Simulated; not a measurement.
Hg₂S: single-point calculation

Hg₂S (F-43m, 6 atoms in the cell), computed with DFT, PBE, plane waves, PAW.

The structure was made by a generator, so it may or may not be a known phase. The run did not end well.

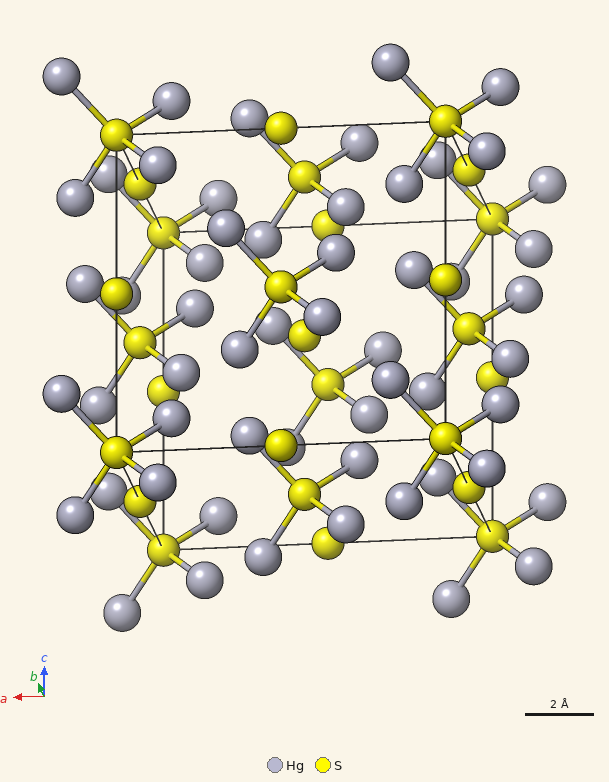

Fig. 1: The structure as given in the input (ball-and-stick view of the cell 4 times as large as that of the calculation, set on its symmetry axes, seen at an oblique angle). An atom can appear more than once, as a periodic image.

**Input file**
```yaml
crystal:
  lattice:
    - [0.0, 4.9423145813, 4.9423145813]
    - [4.9423145813, 0.0, 4.9423145813]
    - [4.9423145813, 4.9423145813, 0.0]
  atoms:
    - { symbol: Hg, position: [0.8537658136, 0.4387025592, 0.8537658136] }
    - { symbol: Hg, position: [0.8537658136, 0.8537658136, 0.8537658136] }
    - { symbol: Hg, position: [0.4387025592, 0.8537658136, 0.8537658136] }
    - { symbol: Hg, position: [0.8537658136, 0.8537658136, 0.4387025592] }
    - { symbol: S, position: [0.5, 0.5, 0.5] }
    - { symbol: S, position: [0.0, 0.0, 0.0] }
  symmetry: { detect: false }
basis:
  ecutwfc: 420
kpoints:
  mp_grid: { grid: [8, 8, 8] }
hamiltonian:
  xc: pbe
scf:
  occupations: { method: methfessel_paxton, width: 0.2 }
output:
  forces: true
  eigenvalues: true
  stress: true
```

Machine: 1 thread of INTEL XEON PLATINUM @ 2.30GHz (Emerald Rapids), 24 GiB of memory available, shared host.

Run as:
```bash
dft run input.yaml --threads 1 --pin off --max-ram 2560MiB --backend cpu --events-out ev --progress --plain --runs-dir out
```

**Log**
```
Engine: dft, x86_64-unknown-linux-gnu
Pseudopotentials: kind: paw
Pseudopotential: Hg, paw, valence charge 20, recommended cutoff 420 eV (normal), Hg.paw
Pseudopotential: S, paw, valence charge 6, recommended cutoff 420 eV (normal), S.paw
Functional definition: PBE
  parameter kappa = 0.804
  parameter beta = 0.06672455060314922
  exchange = pbe_x(kappa = kappa, mu = beta*pi^2/3)
  correlation = pbe_c(beta = beta)
Crystal: 6 atoms, lattice volume = 241.447 Å³
Basis set: ecut = 420 eV, 4693 PW (Γ), exchange–correlation on 96×96×96 points (8 copies of the dense FFT grid, shifted against one another)
Bands: 56, of which v1, the nominal top of the filled ones, is band 46 counted from 1 (45 counted from 0)
Symmetry: 1 space group operations
k-points: 260 of 512 (time reversal used)
Non-local potential: Hg, projectors of the file, l = 0: 3, l = 1: 2, l = 2: 2, l = 3: 1
Non-local potential: S, projectors of the file, l = 0: 2, l = 1: 2, l = 2: 2
PAW form: soft (Blöchl's): semilocal exchange-correlation on the pseudo side does not see the compensation charge
PAW one-centre angular grid: Hg, 590 points (default); XC on 64 Gauss nodes
PAW one-centre angular grid: S, 110 points (default); XC on 64 Gauss nodes
Initial density: superposition of atomic densities (neutral atoms: chi_scale 0, normalization atom), corrected by the library's trained network
Initial wavefunctions: pseudopotential atomic-orbital guess
Functional: x = pbe(κ = 0.804, μ = 0.2195149727645171), c = pbe(β = 0.06672455060314922)
SCF iter   1: F=—  HF=-57054.552801 eV  |F-HF|=—  |Δ(HF+E_count)|=         —  Δρ=3.16e-3  dr2=7.07e-2  ethr=1.77e-3  ⟨swp⟩=8.0  Hψ=60252  notcnv=0
preconditioner: auto → LDOS  [metal: Δε(μ)=0.019 eV  Ē_g=9.636 eV  σ=0.200 eV  W_gap=0.08  n_scr=58 (ndim 8)  ℏωp=18.5 eV  f_vac=0.287  D(μ)=4.35/eV (n_scr^D=26)  β→1.0]
SCF iter   2: F=—  HF=-57054.557334 eV  |F-HF|=—  |Δ(HF+E_count)|=   4.53e-3  S|Δr|=    0.00e0  Δρ=2.42e-3  dr2=4.39e-2  ethr=7.69e-5  ⟨swp⟩=2.1  Hψ=24449  notcnv=0  defer=50
SCF iter   3: F=—  HF=-57054.551367 eV  |F-HF|=—  |Δ(HF+E_count)|=   5.97e-3  S|Δr|=    0.00e0  Δρ=7.99e-4  dr2=3.31e-3  ethr=4.77e-5  ⟨swp⟩=2.0  Hψ=21156  notcnv=0  defer=50
SCF iter   4: F=—  HF=-57054.550972 eV  |F-HF|=—  |Δ(HF+E_count)|=   3.94e-4  S|Δr|=    0.00e0  Δρ=3.55e-4  dr2=8.09e-4  ethr=3.60e-6  ⟨swp⟩=2.0  Hψ=21821  notcnv=0  defer=50
SCF iter   5: F=—  HF=-57054.550880 eV  |F-HF|=—  |Δ(HF+E_count)|=   9.27e-5  S|Δr|=    0.00e0  Δρ=1.05e-4  dr2=5.01e-5  ethr=8.79e-7  ⟨swp⟩=2.6  Hψ=24154  notcnv=0  defer=50
SCF iter   6: F=—  HF=-57054.550620 eV  |F-HF|=—  |Δ(HF+E_count)|=   2.60e-4  S|Δr|=    0.00e0  Δρ=2.59e-5  dr2=1.72e-6  ethr=5.44e-8  ⟨swp⟩=2.0  Hψ=21292  notcnv=0  defer=50
```

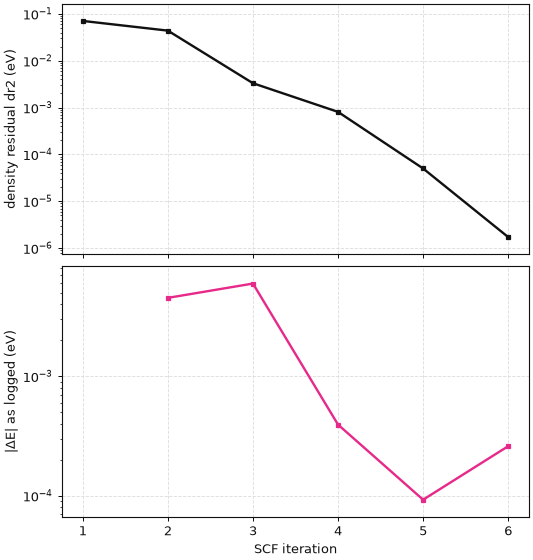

Fig. 2: Convergence of the self-consistent field: density residual dr2 and size of the energy change against the SCF iteration. The run ended after 6 iterations.

**Outcome**

- outcome: stopped at the time limit
- space group (tolerance 0.01 Å): F-43m (216)
- wall time: 90 s
- peak memory: 2.1 GiB

Settings chosen away from the usual ones: crystal.symmetry set to {"detect": false}; scf.occupations.method set to methfessel_paxton (from gaussian); scf.occupations.width set to 0.2 (from 0.1). The run was cut off by its time limit, so the output is incomplete.
